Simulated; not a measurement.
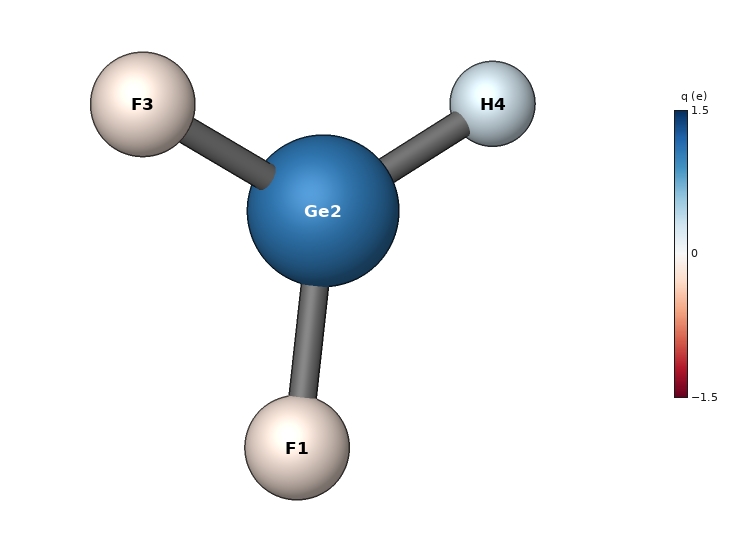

Atoms are coloured by their Mulliken charges. The species has charge +1 and is a spin singlet. The geometry was computed by an optimisation with PBE0-D4/def2-TZVP. No frequency run is at hand to confirm it as a minimum. Method: RKS PBE0-D4/def2-TZVP.

List the Mulliken charges.

```json
{"atom": "F1", "value (e)": "−0.17"}
{"atom": "Ge2", "value (e)": "1.08"}
{"atom": "F3", "value (e)": "−0.17"}
{"atom": "H4", "value (e)": "0.27"}
```

Mulliken values depend strongly on the basis set and can even reverse the polarity of a bond.

Cost: the PBE0-D4/def2-TZVP relaxation behind this (4 atoms in its input) took 33 s on 2 threads of AMD EPYC 7571. The host was shared, so the time is rough. The program was a development build.
